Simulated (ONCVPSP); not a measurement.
# Tantalum: generating and testing an ONCV potential

Task: generate the file, and judge it by its errors in other configurations, its logarithmic derivatives, its ghosts and its cutoff.

Program: ONCVPSP 4.0.1. Reference atom: LDA (Perdew-Zunger), scalar-relativistic, spherical and spin-unpolarised. All values are calculated.

### 1 Settings

The settings as typed:

* element: tantalum (Ta, Z = 73)
* type: optimised norm-conserving Vanderbilt (ONCV)
* frozen core: [Xe] 4f14
* valence charge: 5
* reference configuration: 5d3 6s1.5 6p0.5
* partial waves: 6s: rc 2.80 bohr, ncon 3, nbas 8, qcut 2 1/bohr, 2 projectors, debl 1 Ha; 6p: rc 4.00 bohr, ncon 5, nbas 9, qcut 1.8 1/bohr, 3 projectors, debl 2 Ha; 5d: rc 2.75 bohr, ncon 4, nbas 8, qcut 6.3 1/bohr, 2 projectors, debl 0.4 Ha
* local potential: polynomial inside 2.00 bohr (lpopt 5, dvloc0 2 Ha)
* core correction: Teter function, fcfact 4.25, rcfact 1.7

The nodes and maxima of the atom's own shells, from an earlier all-electron run, set the scale for the radii.

All-electron outer shells of the reference configuration (LDA (Perdew-Zunger), scalar-relativistic, ld1.x):

| shell | level (eV) | outermost node (bohr) | outermost maximum (bohr) |
| --- | --- | --- | --- |
| 5p | -40.34 | 0.58 | 1.13 |
| 4f | -25.72 | – | 0.44 |
| 6s | -6.14 | 1.32 | 2.71 |
| 5d | -4.46 | 0.65 | 1.58 |
| 6p | -1.88 | 1.59 | 3.80 |

### 2 Generation

File Ta.dat:

```
# ATOM AND REFERENCE CONFIGURATION
# atsym  z   nc   nv     iexc    psfile
  Ta 73.00   12    3        3      upf
#
#   n    l    f
    1    0    2.00
    2    0    2.00
    2    1    6.00
    3    0    2.00
    3    1    6.00
    3    2   10.00
    4    0    2.00
    4    1    6.00
    4    2   10.00
    4    3   14.00
    5    0    2.00
    5    1    6.00
    5    2    3.00
    6    0    1.50
    6    1    0.50
#
# PSEUDOPOTENTIAL AND OPTIMIZATION
# lmax
    2
#
#   l,   rc,      ep,       ncon, nbas, qcut
    0    2.80    0.00    3    8    2.00
    1    4.00    0.00    5    9    1.80
    2    2.75    0.00    4    8    6.30
#
# LOCAL POTENTIAL
# lloc, lpopt,  rc(5),   dvloc0
    4    5    2.00    2.00
#
# VANDERBILT-KLEINMAN-BYLANDER PROJECTORs
# l, nproj, debl
    0    2    1.00
    1    3    2.00
    2    2    0.40
#
# MODEL CORE CHARGE
# icmod, fcfact, rcfact
    3    4.25    1.70
#
# LOG DERIVATIVE ANALYSIS
# epsh1, epsh2, depsh
   -2.00    5.00    0.02
#
# OUTPUT GRID
# rlmax, drl
    6.00    0.01
#
# TEST CONFIGURATIONS
# ncnf
    4
# nvcnf
#   n    l    f
    3
    5    2    3.00
    6    0    2.00
    6    1    0.00
#
    3
    5    2    3.00
    6    0    1.00
    6    1    0.00
#
    3
    5    2    3.00
    6    0    0.00
    6    1    0.00
#
    3
    5    2    2.00
    6    0    0.00
    6    1    0.00
#
```

Command:

```
oncvpsp.x < Ta.dat > Ta.out
```

What the program wrote to Ta.out (without the consistency checks and plot data):

```text
ONCVPSP  (Optimized Norm-Conservinng Vanderbilt PSeudopotential)
scalar-relativistic version 4.0.1

#   n    l    f        energy (Ha)
    1    0    2.00    -2.4738003E+03
    2    0    2.00    -4.2509146E+02
    2    1    6.00    -3.7266204E+02
    3    0    2.00    -9.7384051E+01
    3    1    6.00    -8.1792895E+01
    3    2   10.00    -6.3571072E+01
    4    0    2.00    -1.9853188E+01
    4    1    6.00    -1.4736477E+01
    4    2   10.00    -8.1874235E+00
    4    3   14.00    -9.4508089E-01
    5    0    2.00    -2.7185524E+00
    5    1    6.00    -1.4825636E+00
    5    2    3.00    -1.6407119E-01
    6    0    1.50    -2.2563050E-01
    6    1    0.50    -6.9148969E-02

Reference configufation results
  iterations    32
  all-electron total energy (Ha)   -1.55952729D+04

Begin loop to  construct optimized pseudo wave functions
and semi-local pseudopoentials for all angular momenta

   Wellstate for l =  0  n =  8
     eigenvalue =   0.7744
     asymptotic potential =   1.2744
     half-point radius =  7.0323

Calculating optimized projector #   1

 for l=   0

    Fraction of norm inside rc  0.389727
    Optimizing pswf for qcut=   2.00 a_B^-1,  ecut=   2.01 Ha
    Residual kinetic energy error=  3.62D-03 Ha

    Energy error per electron        Cutoff
         Ha          eV             Ha
         0.01000     0.27211        1.43
         0.00100     0.02721        5.53
         0.00010     0.00272       24.17
         0.00001     0.00027       45.88

Calculating optimized projector #   2

 for l=   0

    Fraction of norm inside rc  0.130185
    Optimizing pswf for qcut=   2.00 a_B^-1,  ecut=   2.01 Ha
    Residual kinetic energy error=  2.86D-02 Ha

    Energy error per electron        Cutoff
         Ha          eV             Ha
         0.01000     0.27211        2.53
         0.00100     0.02721        6.15
         0.00010     0.00272       18.44
         0.00001     0.00027       28.87

   Wellstate for l =  1  n =  9
     eigenvalue =   1.9309
     asymptotic potential =   2.4309
     half-point radius =  6.4772

   Wellstate for l =  1  n = 11
     eigenvalue =   3.9309
     asymptotic potential =   4.4309
     half-point radius =  6.5668

Calculating optimized projector #   1

 for l=   1

    Fraction of norm inside rc  0.392387
    Optimizing pswf for qcut=   1.80 a_B^-1,  ecut=   1.61 Ha
    Residual kinetic energy error=  7.63D-04 Ha

    Energy error per electron        Cutoff
         Ha          eV             Ha
         0.01000     0.27211        0.42
         0.00100     0.02721        1.23
         0.00010     0.00272        9.28
         0.00001     0.00027       15.27

Calculating optimized projector #   2

 for l=   1

    Fraction of norm inside rc  0.262478
    Optimizing pswf for qcut=   1.80 a_B^-1,  ecut=   1.61 Ha
    Residual kinetic energy error=  4.80D-01 Ha

    Energy error per electron        Cutoff
         Ha          eV             Ha
         0.01000     0.27211        4.52
         0.00100     0.02721       12.67
         0.00010     0.00272       18.99
         0.00001     0.00027       21.38

Calculating optimized projector #   3

 for l=   1

    Fraction of norm inside rc  0.194115
    Optimizing pswf for qcut=   1.80 a_B^-1,  ecut=   1.61 Ha
    Residual kinetic energy error=  1.19D+00 Ha

    Energy error per electron        Cutoff
         Ha          eV             Ha
         0.01000     0.27211        7.31
         0.00100     0.02721       12.93
         0.00010     0.00272       24.67
         0.00001     0.00027       28.73

   Wellstate for l =  2  n =  6
     eigenvalue =   0.2359
     asymptotic potential =   0.7359
     half-point radius =  7.1490

Calculating optimized projector #   1

 for l=   2

    Fraction of norm inside rc  0.758255
    Optimizing pswf for qcut=   6.30 a_B^-1,  ecut=  19.87 Ha
    Residual kinetic energy error=  1.13D-08 Ha

    Energy error per electron        Cutoff
         Ha          eV             Ha
         0.01000     0.27211        8.77
         0.00100     0.02721       11.55
         0.00010     0.00272       13.89
         0.00001     0.00027       15.79

Calculating optimized projector #   2

 for l=   2

    Fraction of norm inside rc  0.135340
    Optimizing pswf for qcut=   6.30 a_B^-1,  ecut=  19.87 Ha
    Residual kinetic energy error=  8.66D-09 Ha

    Energy error per electron        Cutoff
         Ha          eV             Ha
         0.01000     0.27211        7.70
         0.00100     0.02721       10.74
         0.00010     0.00272       13.36
         0.00001     0.00027       15.51

Construct Vanderbilt / Kleinmman-Bylander projectors

B matrix Hermiticity error, ll=   0
   1   2   -4.2685E-05

  Orthonormal projector coefficients  3.1777E+00  8.8037E-01

B matrix Hermiticity error, ll=   1
   1   2    3.8039E-05
   1   3    9.7659E-05
   2   3   -8.8603E-05

  Orthonormal projector coefficients  3.1018E+00  1.5818E+00  3.5186E-01

B matrix Hermiticity error, ll=   2
   1   2    2.5158E-05

  Orthonormal projector coefficients -1.7777E+00 -4.0607E-01

Model core correction analysis
  based on d2Exc/dn_idn_j

d2excae - all-electron derivatives

   -1.703766D-02   -1.382630D-02   -7.410408D-03
   -1.382411D-02   -2.243318D-02   -1.730476D-02
   -7.405858D-03   -1.729341D-02   -2.571776D-02

d2excps - pseudofunction derivatives with no core correction

   -3.651986D-02   -1.944466D-02   -9.092665D-03
   -1.944447D-02   -2.453074D-02   -1.811723D-02
   -9.088840D-03   -1.810625D-02   -2.597577D-02

rms 2nd derivative error    7.103680E-03

rmatch, rhocmatch    1.9797    0.4505

Teter function model core charge with specified parameters

d2excps - pseudofunction derivatives with core correction

   -2.034218D-02   -1.203311D-02   -6.491718D-03
   -1.203242D-02   -1.716411D-02   -1.457838D-02
   -6.487596D-03   -1.456617D-02   -2.384870D-02

rms 2nd derivative error    2.690730E-03

Pseudoatom total energy   -4.846662

Diagnostic tests using Vanderbilt-Kleinman-Bylander pseudopotentials
  1 or more projectors used as specified by nproj input data

   l    rcore       rmatch      e in        delta e   norm test  slope test

   0   2.8008219   2.8858610  -0.2256305   0.0000630   1.0001005   1.0023239
   0   2.8008219   2.8858610   0.7743695   0.0000079   1.0002785   1.0002785

   1   4.0101844   4.1319423  -0.0691490  -0.0000001   1.0000010   1.0000057
   1   4.0101844   4.1319423   1.9308510   0.0000018   1.0001005   1.0001005
   1   4.0101844   4.1319423   3.9308510   0.0000371   1.0000912   1.0000912

   2   2.7510061   2.8345326  -0.1640712  -0.0000006   1.0000558   1.0000587
   2   2.7510061   2.8345326   0.2359288  -0.0000002   1.0001265   1.0001265

 Testing for bound ghosts
   n   l    E NL Schr. Eq   E Basis Diag.   E Cutoff

   1   0       -0.225567       -0.224464     33.24

   2   1       -0.069149       -0.068144     31.00

   3   2       -0.164072       -0.163714     45.56

 Testing for highly-localized positive-energy ghosts
       l    <radius>/rc     E Basis Diag.   E Cutoff

       0        0.453336        1.297134     33.24  WARNING - GHOST(+)

       1        0.510419        4.647510     31.00  WARNING - GHOST(+)

Test configuration 0

   n   l     f        eae           eps        diff
   1   0  2.0000-2473.80031485
   2   0  2.0000 -425.09146126
   2   1  6.0000 -372.66203715
   3   0  2.0000  -97.38405094
   3   1  6.0000  -81.79289454
   3   2 10.0000  -63.57107234
   4   0  2.0000  -19.85318808
   4   1  6.0000  -14.73647721
   4   2 10.0000   -8.18742350
   4   3 14.0000   -0.94508089
   5   0  2.0000   -2.71855244
   5   1  6.0000   -1.48256365
   5   2  3.0000   -0.16407119   -0.16407178   -5.85D-07
   6   0  1.5000   -0.22563050   -0.22556748    6.30D-05
   6   1  0.5000   -0.06914897   -0.06914902   -5.27D-08

    Total energies and differences
      AE_ref= -1.55952729D+04  AE_tst= -1.55952729D+04  dif=  0.00D+00
      PS_ref= -4.84666189D+00  PS_tst= -4.84666189D+00  dif=  6.22D-15
      PSP excitation error= -6.22D-15

Test configuration 1

   n   l     f        eae           eps        diff
   1   0  2.0000-2473.77105876
   2   0  2.0000 -425.06261396
   2   1  6.0000 -372.63319476
   3   0  2.0000  -97.35512897
   3   1  6.0000  -81.76397586
   3   2 10.0000  -63.54218251
   4   0  2.0000  -19.82421525
   4   1  6.0000  -14.70750872
   4   2 10.0000   -8.15847665
   4   3 14.0000   -0.91616214
   5   0  2.0000   -2.68964754
   5   1  6.0000   -1.45372704
   5   2  3.0000   -0.13909832   -0.13841386    6.84D-04
   6   0  2.0000   -0.20654738   -0.20589129    6.56D-04

    Total energies and differences
      AE_ref= -1.55952729D+04  AE_tst= -1.55953500D+04  dif= -7.71D-02
      PS_ref= -4.84666189D+00  PS_tst= -4.92358046D+00  dif= -7.69D-02
      PSP excitation error= -1.34D-04

Test configuration 2

   n   l     f        eae           eps        diff
   1   0  2.0000-2474.04103475
   2   0  2.0000 -425.33083921
   2   1  6.0000 -372.90149025
   3   0  2.0000  -97.62343597
   3   1  6.0000  -82.03228471
   3   2 10.0000  -63.81037872
   4   0  2.0000  -20.09258315
   4   1  6.0000  -14.97585840
   4   2 10.0000   -8.42674296
   4   3 14.0000   -1.18432656
   5   0  2.0000   -2.95767183
   5   1  6.0000   -1.72197522
   5   2  3.0000   -0.39541812   -0.39819094   -2.77D-03
   6   0  1.0000   -0.43782644   -0.44209010   -4.26D-03

    Total energies and differences
      AE_ref= -1.55952729D+04  AE_tst= -1.55950302D+04  dif=  2.43D-01
      PS_ref= -4.84666189D+00  PS_tst= -4.60235806D+00  dif=  2.44D-01
      PSP excitation error= -1.57D-03

Test configuration 3

   n   l     f        eae           eps        diff
   1   0  2.0000-2474.35334337
   2   0  2.0000 -425.64074435
   2   1  6.0000 -373.21150369
   3   0  2.0000  -97.93305658
   3   1  6.0000  -82.34191133
   3   2 10.0000  -64.11990925
   4   0  2.0000  -20.40228241
   4   1  6.0000  -15.28555452
   4   2 10.0000   -8.73634937
   4   3 14.0000   -1.49364825
   5   0  2.0000   -3.26626379
   5   1  6.0000   -2.02968449
   5   2  3.0000   -0.68470858   -0.69688161   -1.22D-02

    Total energies and differences
      AE_ref= -1.55952729D+04  AE_tst= -1.55944676D+04  dif=  8.05D-01
      PS_ref= -4.84666189D+00  PS_tst= -4.02970429D+00  dif=  8.17D-01
      PSP excitation error= -1.16D-02

Test configuration 4

psatom: WARNING lschvkbb convergence error n,l,iter=   2   1   4
ea(ii),et,emin,emax -7.548003E-02 -8.302803E-02 -8.302803E-02 -8.302803E-02
run_config: WARNING for fully non-local PS atom, stg. 1
 WARNING no output for configuration 5
```

Run time: 6.4 s. Hardware: 1 thread, shared host.

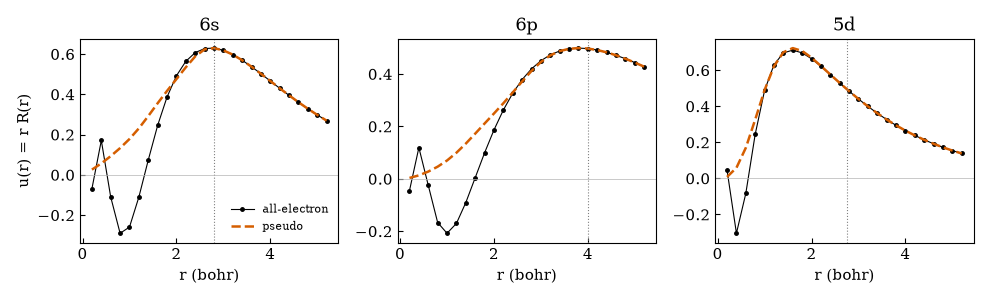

Bound waves of the atom and their pseudo partners (6s, 6p, 5d), with the matching radii dotted. The curves join 26 sampled radii, too few to resolve the innermost nodes.

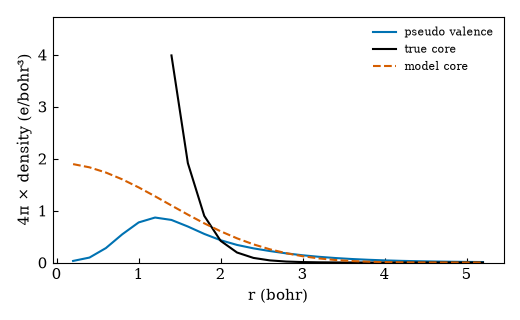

Valence density, true core and model core. The true core is left out near the nucleus, where the program caps it.

### 3 The configuration tests of the same run

1 test gave no usable energy difference (5d2 6s0 6p0).

The tests as a table, with energies relative to 5d3 6s1.5 6p0.5.

| valence configuration | charge | ΔE all-electron (eV) | error AE − PS (meV) |
| --- | --- | --- | --- |
| 5d3 6s2 6p0 | 0 | -2.097 | -3.6 |
| 5d3 6s1 6p0 | +1 | 6.605 | -43 |
| 5d3 6s0 6p0 | +2 | 21.915 | -316 |

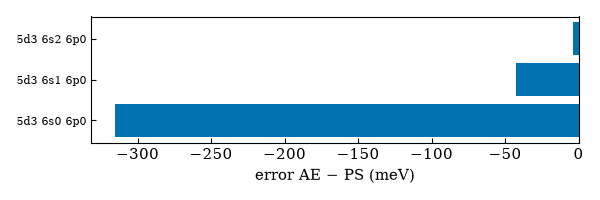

Error of the potential in each test configuration.

### 4 Logarithmic derivatives

Taken from the files of the generation run. The phase is arctan(r·R′/R) of the radial function R, unwrapped, with energies in Ha. A pole is an energy at which the radial function vanishes at the test radius. The pseudo phase is shifted by a multiple of π to meet the all-electron one at the reference energy. Levels narrower than the energy grid can be missing from the poles. Where the grid stepped over a known ghost or core level, its pole and its step of π were put in at the level's energy. The last column is the largest difference on the grid between −0.5 and +0.5 Ha.

| channel | radius (bohr) | reference (Ha) | poles AE | poles PS | window around the reference with phases within 0.05 rad (Ha) | largest difference near zero (rad) |
| --- | --- | --- | --- | --- | --- | --- |
| s | 2.83 | -0.23 | 0.78, 4.79 | 0.78, 1.30, 4.57 | below 1.2 | 0.000 |
| p | 4.06 | -0.07 | -1.48, 0.33, 2.07, 4.65 | 0.33, 2.07, 4.51, 4.97 | -1.5 to 0.9 | 0.002 |
| d | 2.78 | -0.16 | 0.11, 2.92 | 0.11, 2.93 | below 4.5 | 0.000 |

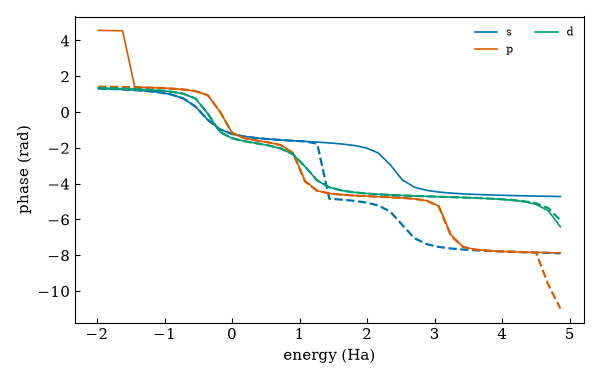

Phases by channel: all-electron solid, pseudo dashed.

### 5 Plane-wave cutoff and ghosts

From the same output: the cutoffs (Ha) at which the residual kinetic energy of the hardest occupied pseudo-wave falls to 1 and 0.1 mHa per electron are 12 Ha and 24 Ha.

The program's own ghost test: no bound ghost flagged; GHOST(+) flagged for s at 35.3 eV, p at 126.5 eV.

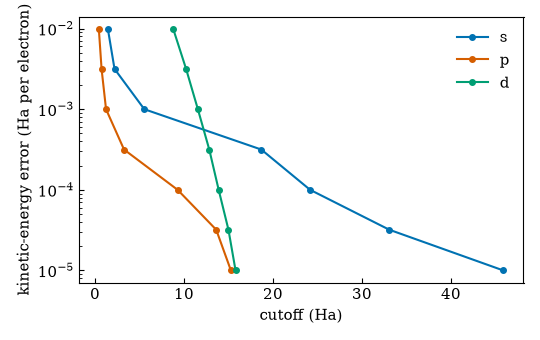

Convergence profile of the first projector's wave in each channel.

### 6 Outcome

| quantity | value |
| --- | --- |
| cutoffs for 1 and 0.1 mHa per electron, occupied waves | 12 Ha and 24 Ha |
| bound ghosts | none found |
| GHOST(+) flags | s at 35 eV, p at 126 eV |
| largest test error (AE − PS) | -316 meV, for 5d3 6s0 6p0 (1 test unsolved) |
| largest phase difference near zero energy, channels read | 0.002 rad |
| rms error of d²Exc/dn², without and with the model core | 7.10 and 2.69 mHa |

What this shows: The worst unpolarised test, 5d3 6s0 6p0, is off by 316 meV on 21.9 eV; by total energies transferability rates as poor. Of the tests 1 gave no usable energy difference, which is a warning in itself. The potential is soft on the atom at that tolerance: the looser tolerance needs 12 Ha. At the looser tolerance the 5d wave is the slowest; 6s needs 6 Ha. No bound ghost shows below the valence levels. Near zero energy the phases of the channels with partial waves agree within 0.002 rad. The program also flags highly localised states, GHOST(+) (s, p). These are tests on the free atom; a crystal test is still owed.
